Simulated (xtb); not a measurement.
**Run report: BSiNH₅OF, frequency calculation (part 1 of 2)**

BSiNH₅OF, SMILES NB(O)[SiH2]F, computed with GFN2-xTB (xtb 6.7.1).

The geometry was optimised with GFN2-xTB.

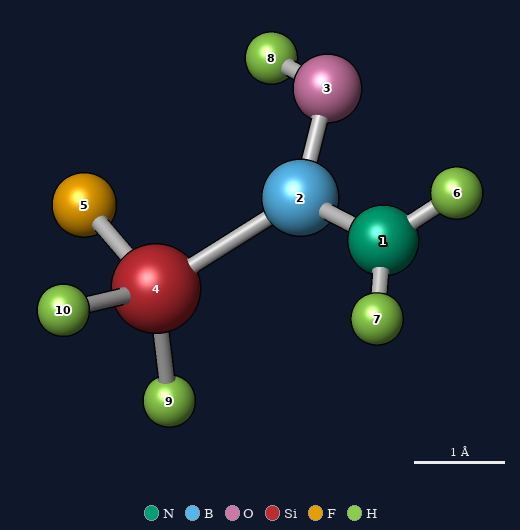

**Figure 1.** The structure (ball-and-stick view, seen at a tilt; atoms are numbered from 1 in the order of the input).

Input (mol.coord)
```
$coord
      1.759335022027     -1.793368989531      2.103416354798  n
      0.065365626651     -1.105489782906      0.192600886622  b
     -1.163334299581     -3.080631528365     -0.926003595589  o
     -0.492972854131      2.437349858281     -0.793703869604  si
     -2.544421740502      2.357962463786     -3.103459419950  f
      2.023462042466     -3.613761062644      2.585787845370  h
      2.812762850199     -0.584832441049      3.114363139690  h
     -2.324703283992     -2.639078122085     -2.237303450728  h
     -1.726661657332      4.155961282322      0.997662010235  h
      1.591168294196      3.865888322192     -1.933378798105  h
$end
```

File .CHRG
```
0
```

File .UHF
```
0
```

File detailed.inp
```
$hess
   step=0.1
$end
```

Hardware: 1 thread of Intel Xeon @ 2.70GHz, 189 GiB of memory available, shared host.

Run as:
```bash
xtb mol.coord --input detailed.inp --gfn 2 --hess | tee run.log
```

The program's output
```
* xtb version 6.7.1
   ID    Z sym.   atoms
    1    7 n      1
    2    5 b      2
    3    8 o      3
    4   14 si     4
    5    9 f      5
    6    1 h      6-10

           -------------------------------------------------
          |                Calculation Setup                |
           -------------------------------------------------

          program call               : xtb mol.coord --input detailed.inp --gfn 2 --hess
          coordinate file            : mol.coord
          omp threads                :                     1

           -------------------------------------------------
          |                 G F N 2 - x T B                 |
           -------------------------------------------------

      * Hamiltonian:
        H0-scaling (s, p, d)           1.850000    2.230000    2.230000
        zeta-weighting                 0.500000
      * Dispersion:
        s8                             2.700000
        a1                             0.520000
        a2                             5.000000
        s9                             5.000000
      * Repulsion:
        kExp                           1.500000    1.000000
        rExp                           1.000000
      * Coulomb:
        alpha                          2.000000
        third order                    shell-resolved
        anisotropic                    true
        a3                             3.000000
        a5                             4.000000
        cn-shift                       1.200000
        cn-exp                         4.000000
        max-rad                        5.000000

          ...................................................
          :                      SETUP                      :
          :.................................................:
          :  # basis functions                  31          :
          :  # atomic orbitals                  30          :
          :  # shells                           16          :
          :  # electrons                        30          :
          :  max. iterations                   250          :
          :  Hamiltonian                  GFN2-xTB          :
          :  restarted?                      false          :
          :  GBSA solvation                  false          :
          :  PC potential                    false          :
          :  electronic temp.          300.0000000     K    :
          :  accuracy                    1.0000000          :
          :  -> integral cutoff          0.2500000E+02      :
          :  -> integral neglect         0.1000000E-07      :
          :  -> SCF convergence          0.1000000E-05 Eh   :
          :  -> wf. convergence          0.1000000E-03 e    :
          :  Broyden damping             0.4000000          :
          :  net charge                          0          :
          :  unpaired electrons                  0          :
          ...................................................

 iter      E             dE          RMSdq      gap      omega  full diag
   1    -17.3858706 -0.173859E+02  0.750E+00    4.50       0.0  T
   2    -17.4660096 -0.801391E-01  0.463E+00    4.24       1.0  T
   3    -17.4640506  0.195908E-02  0.210E+00    4.34       1.0  T
   4    -17.4735897 -0.953916E-02  0.148E+00    4.40       1.0  T
   5    -17.4793629 -0.577317E-02  0.709E-01    4.41       1.0  T
   6    -17.4797473 -0.384469E-03  0.255E-01    4.40       1.0  T
   7    -17.4798330 -0.856857E-04  0.914E-02    4.40       1.0  T
   8    -17.4798470 -0.139579E-04  0.251E-02    4.40       1.3  T
   9    -17.4798485 -0.151888E-05  0.955E-03    4.40       3.3  T
  10    -17.4798484  0.707617E-07  0.488E-03    4.40       6.5  T
  11    -17.4798486 -0.134538E-06  0.208E-03    4.40      15.2  T
  12    -17.4798486 -0.249645E-07  0.174E-04    4.40     181.8  T
  13    -17.4798486 -0.534861E-10  0.901E-05    4.40     350.9  T

   *** convergence criteria satisfied after 13 iterations ***

         #    Occupation            Energy/Eh            Energy/eV
      -------------------------------------------------------------
         1        2.0000           -0.8257302             -22.4693
       ...           ...                  ...                  ...
         9        2.0000           -0.4922583             -13.3950
        10        2.0000           -0.4895757             -13.3220
        11        2.0000           -0.4807713             -13.0825
        12        2.0000           -0.4793511             -13.0438
        13        2.0000           -0.4182433             -11.3810
        14        2.0000           -0.4031289             -10.9697
        15        2.0000           -0.3706557             -10.0861 (HOMO)
        16                         -0.2090634              -5.6889 (LUMO)
        17                         -0.1804783              -4.9111
        18                         -0.1276540              -3.4736
        19                         -0.0834448              -2.2706
        20                         -0.0333076              -0.9063
       ...                                ...                  ...
        30                          0.8715272              23.7155
      -------------------------------------------------------------
                  HL-Gap            0.1615923 Eh            4.3972 eV
             Fermi-level           -0.2898596 Eh           -7.8875 eV

 SCC (total)                   0 d,  0 h,  0 min,  0.006 sec
 SCC setup                      ...        0 min,  0.000 sec (  1.355%)
 Dispersion                     ...        0 min,  0.000 sec (  0.627%)
 classical contributions        ...        0 min,  0.000 sec (  0.238%)
 integral evaluation            ...        0 min,  0.001 sec ( 13.921%)
 iterations                     ...        0 min,  0.004 sec ( 56.265%)
 molecular gradient             ...        0 min,  0.002 sec ( 26.365%)
 printout                       ...        0 min,  0.000 sec (  1.108%)

         :::::::::::::::::::::::::::::::::::::::::::::::::::::
         ::                     SUMMARY                     ::
         :::::::::::::::::::::::::::::::::::::::::::::::::::::
         :: total energy             -17.354519715957 Eh    ::
         :: gradient norm              0.000029978282 Eh/a0 ::
         :: HOMO-LUMO gap              4.397150044179 eV    ::
         ::.................................................::
         :: SCC energy               -17.479842490187 Eh    ::
         :: -> isotropic ES            0.078160412603 Eh    ::
         :: -> anisotropic ES          0.002737313775 Eh    ::
         :: -> anisotropic XC          0.000837890607 Eh    ::
         :: -> dispersion             -0.004803539883 Eh    ::
         :: repulsion energy           0.125322774229 Eh    ::
         :: add. restraining           0.000000000000 Eh    ::
         :: total charge              -0.000000000000 e     ::
         :::::::::::::::::::::::::::::::::::::::::::::::::::::

           -------------------------------------------------
          |                Numerical Hessian                |
           -------------------------------------------------
step length          :   0.10000
SCC accuracy         :   0.30000
Hessian scale factor :   1.00000
frozen atoms in %    :   0.00000    0
RMS gradient         :   0.00003
estimated CPU  time      0.00 min

writing file <hessian>.

 projected vibrational frequencies (cm⁻¹)
eigval :       -0.00    -0.00    -0.00    -0.00     0.00     0.00
eigval :      -32.54   108.34   270.65   274.01   356.53   410.44
eigval :      492.66   531.10   559.71   581.84   595.61   707.74
eigval :      756.54   821.13   840.82   988.85  1211.84  1339.66
eigval :     1518.98  2222.28  2254.23  3520.04  3563.97  3651.65
           -------------------------------------------------
          |                Property Printout                |
           -------------------------------------------------

    * Orbital Energies and Occupations

         #    Occupation            Energy/Eh            Energy/eV
      -------------------------------------------------------------
         1        2.0000           -0.8257303             -22.4693
       ...           ...                  ...                  ...
         3        2.0000           -0.6566249             -17.8677
         4        2.0000           -0.6040928             -16.4382
         5        2.0000           -0.5734920             -15.6055
         6        2.0000           -0.5220799             -14.2065
         7        2.0000           -0.5023537             -13.6697
         8        2.0000           -0.4925041             -13.4017
         9        2.0000           -0.4922583             -13.3950
        10        2.0000           -0.4895760             -13.3220
        11        2.0000           -0.4807713             -13.0825
        12        2.0000           -0.4793516             -13.0438
        13        2.0000           -0.4182433             -11.3810
        14        2.0000           -0.4031293             -10.9697
        15        2.0000           -0.3706564             -10.0861 (HOMO)
        16                         -0.2090642              -5.6889 (LUMO)
        17                         -0.1804785              -4.9111
        18                         -0.1276543              -3.4736
        19                         -0.0834455              -2.2707
        20                         -0.0333078              -0.9064
        21                         -0.0188766              -0.5137
        22                          0.0490557               1.3349
        23                          0.1660009               4.5171
        24                          0.2227837               6.0623
        25                          0.3973686              10.8130
        26                          0.4643154              12.6347
       ...                                ...                  ...
        30                          0.8715269              23.7155
      -------------------------------------------------------------
                  HL-Gap            0.1615922 Eh            4.3971 eV
             Fermi-level           -0.2898603 Eh           -7.8875 eV

     #   Z          covCN         q      C6AA      α(0)
     1   7 n        2.563    -0.358    29.256     8.033
     2   5 b        2.564     0.275    18.164     7.292
     3   8 o        1.594    -0.472    22.343     6.379
     4  14 si       3.477     0.477   102.152    19.613
     5   9 f        0.704    -0.320    12.566     4.186
     6   1 h        0.860     0.168     1.286     1.777
     7   1 h        0.861     0.149     1.405     1.857
     8   1 h        0.806     0.295     0.736     1.347
     9   1 h        0.917    -0.107     5.804     3.768
    10   1 h        0.917    -0.107     5.806     3.769
```

The xtb run behind this (10 atoms in its input) took 0.41 s on one thread of Intel Xeon at 2.7 GHz. The machine was shared, so the time is rough.
